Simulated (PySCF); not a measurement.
## Run report: C4H6F3NO2, excited-state calculation

System: C4H6F3NO2.
Method: TDDFT PBE0/pcseg-1, vertical, IEF-PCM tetrahydrofuran (non-equilibrium linear response), core orbitals frozen in the response (PySCF 2.14.0).

The geometry comes from this level: GFN2-xTB. It belongs to a series of runs on one base structure; here: solvent tetrahydrofuran; PBE0/pcseg-1; 1 states; aux def2-universal-jkfit.

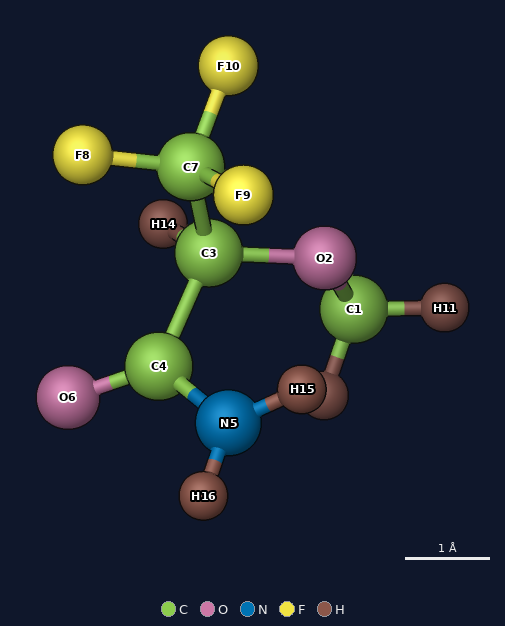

Fig. 1: The structure as given in the input (ball-and-stick view, seen at a tilt; atoms are numbered from 1 in the order of the input). Bond lengths as drawn: C–C 1.53 to 1.55 Å, C–F 1.34 Å, C–H 1.09 to 1.10 Å, C–N 1.34 Å, C–O 1.20 to 1.41 Å and H–N 1.01 Å.

The input:
```
{"job": {"kind": "uv", "xc": "PBE0", "basis": "pcseg-1", "solvent": "tetrahydrofuran", "nstates": 1, "ntriplets": 5, "tda": false, "scf": {"aux": "def2-universal-jkfit"}}, "charge": 0, "multiplicity": 1}
C      1.979062    -0.562817     0.514258
O      0.812884     0.183850     0.797760
C      0.066220     0.511249    -0.345971
C     -0.774725    -0.680824    -0.880160
N     -1.259587    -1.444723     0.110218
O     -0.937132    -0.872215    -2.058149
C     -0.884634     1.638009     0.066071
F     -1.663770     2.033277    -0.944241
F     -1.700391     1.263810     1.061309
F     -0.224817     2.717958     0.493212
H      2.454010    -0.745629     1.474973
H      2.658268     0.003579    -0.130084
H      1.736028    -1.514361     0.031440
H      0.697419     0.893537    -1.162574
H     -1.107260    -1.194151     1.073366
H     -1.859174    -2.221603    -0.112838
```

The first line tells a small driver script what to run in PySCF; the rest is the geometry in Å.

Run as:
```bash
OMP_NUM_THREADS=1 python <driver script> task.json out
```

Output:
```
final grid: 145288 points
cycle   1  E = -659.7260631003  dE =  1.773e+00  |g| = 1.155e+00  |ddm| = 3.995e+00
cycle   2  E = -659.2125967099  dE =  5.135e-01  |g| = 2.041e+00  |ddm| = 2.554e+00
cycle   3  E = -659.9634080135  dE = -7.508e-01  |g| = 2.456e-01  |ddm| = 1.841e+00
cycle   4  E = -659.9736737766  dE = -1.027e-02  |g| = 9.807e-02  |ddm| = 2.597e-01
cycle   5  E = -659.9753858068  dE = -1.712e-03  |g| = 1.971e-02  |ddm| = 8.222e-02
cycle   6  E = -659.9754659691  dE = -8.016e-05  |g| = 4.854e-03  |ddm| = 2.223e-02
cycle   7  E = -659.9754703304  dE = -4.361e-06  |g| = 1.424e-03  |ddm| = 4.331e-03
cycle   8  E = -659.9754706492  dE = -3.188e-07  |g| = 4.130e-04  |ddm| = 1.275e-03
cycle   9  E = -659.9754706818  dE = -3.258e-08  |g| = 8.831e-05  |ddm| = 4.774e-04
cycle  10  E = -659.9754706833  dE = -1.561e-09  |g| = 2.963e-05  |ddm| = 1.042e-04
cycle  11  E = -659.9754706835  dE = -1.851e-10  |g| = 8.310e-06  |ddm| = 3.823e-05
converged SCF energy = -659.9754706835

Static polarisability (au): isotropic 65.198, principal 58.091 66.277 71.226

Singlet excitations
state   eV       nm        f      main configurations
  1   5.6892    217.9   0.00291   H->L 0.93

Triplet excitations (Tamm-Dancoff, eV): 5.1640 5.4537 7.0539 7.6899 8.0763
```

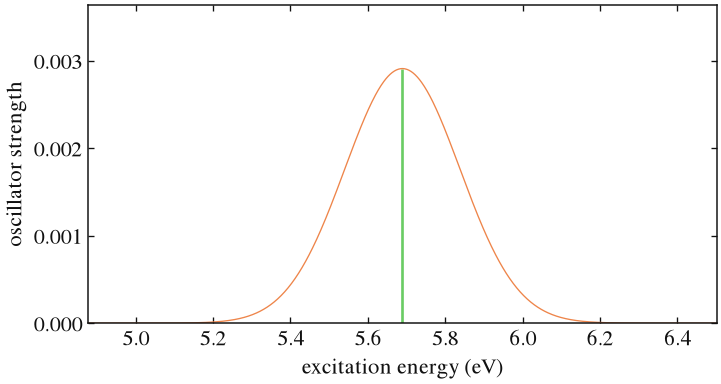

Fig. 2: Computed excitations as sticks (degenerate states added up, dark ones marked on the axis), with a Gaussian envelope of 0.35 eV full width at half maximum, scaled to the tallest. Of the 1 states the lowest lies at 5.69 eV (f = 0.003); the strongest line is at 5.69 eV, or 218 nm (f = 0.003).

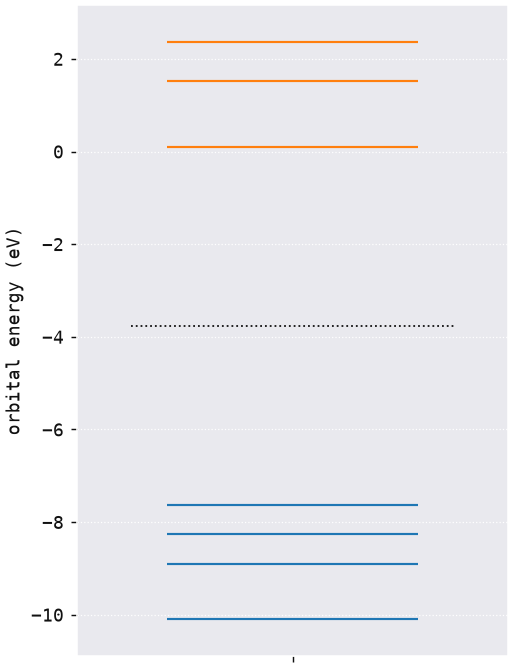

Fig. 3: Orbital energies near the frontier; the dotted line parts filled from empty levels, and levels within 0.02 eV of each other stand side by side. Highest filled −7.63 eV, lowest empty 0.11 eV, 7.74 eV apart.

Key numbers:

| quantity | value |
| --- | --- |
| outcome | converged |
| total energy | −659.975471 hartree |
| HOMO | −7.63 eV |
| LUMO | 0.11 eV |
| dipole moment | 4.42 D |
| mean polarisability | 65.20 a.u. |
| lowest singlet excitation | 5.69 eV |
| hardware | 1 CPU thread, shared host |
| wall time | 25 s |
| peak memory | 0.89 GiB |

Notes:

Settings chosen away from the usual ones: solvent tetrahydrofuran; PBE0/pcseg-1; 1 states; aux def2-universal-jkfit.

Hardware: one thread of Arm Neoverse V2. The machine was shared with other jobs.
